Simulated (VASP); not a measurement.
# MoS₂ and MoTe₂: how the bands change down the column

MoS₂ and MoTe₂ in single layers of one structure, both from an r²SCAN calculation by VASP. They differ in one element alone, S and Te, which stand in one column of the periodic table. Each panel has its zero at its own valence-band top.

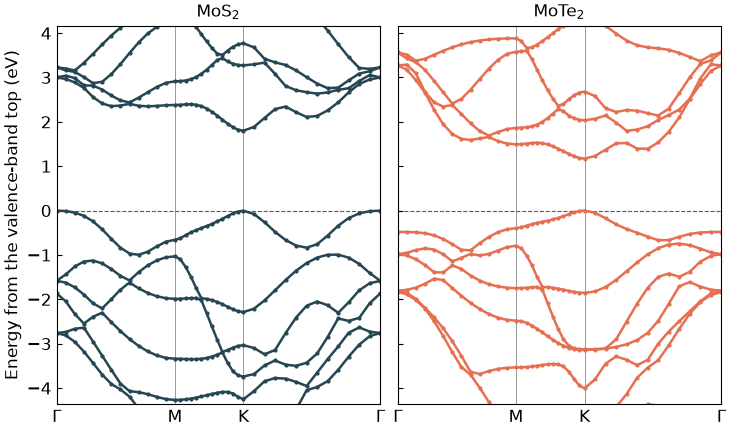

```
compound  a (Å)  gap on the path (eV)           kind  valence top  conduction bottom
    MoS₂   3.17                  1.80  nearly direct            Γ                  K
   MoTe₂   3.54                  1.17         direct            K                  K
```

From MoS₂ to MoTe₂ the gap falls, from 1.80 to 1.17 eV. MoS₂ is nearly direct and MoTe₂ is direct. Spin–orbit coupling is left out, which matters most for the heaviest of them.

What the underlying runs cost (VASP, SCF and bands, r2SCAN+rVV10, 3 atoms, k-mesh 12×12×1, cutoff 350 eV), all on 4 MPI ranks of AMD EPYC 7R43 (Zen 3), shared host:

| formula | wall time |
| --- | --- |
| MoS2 | 66 s |
| Te2Mo | 84 s |
